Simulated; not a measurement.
# Work function of Ca(111) under I

RPBE in the unnamed code; the work function is that of the covered face.

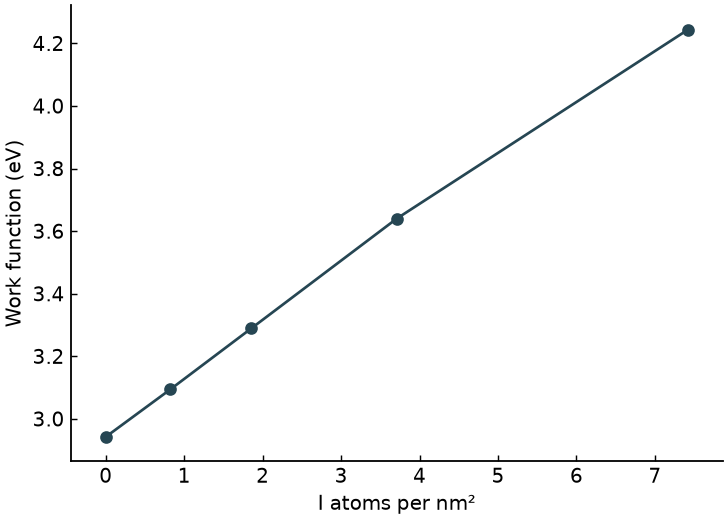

The clean face has 2.94 eV. With I the work function rises to 4.24 eV at 7.4 per nm², the densest layer that was run. I was placed in fcc hollows in every run. Whether layers this dense form on the real surface, or with other sites, isn't tested.

Values given without a source come from calculations.

Measured cost of this study's runs, whether or not they are used above (unnamed code, RPBE, cutoff 420 eV), all on 4 threads of Arm Neoverse V2, shared host:

| run | formula | atoms | k-mesh | wall time |
| --- | --- | --- | --- | --- |
| relaxation of atoms | Ca | 4 | 9×9×1 | 7.3 s |
| relaxation of atoms | Ca36I | 37 | 3×3×1 | 6.4 min |
| relaxation of atoms and DOS | Ca16I | 17 | 5×5×1 | 1.9 min |
| relaxation of atoms and DOS | Ca8I | 18 | 5×5×1 | 3.6 min |
| relaxation of atoms | Ca4I | 5 | 9×9×1 | 21 s |
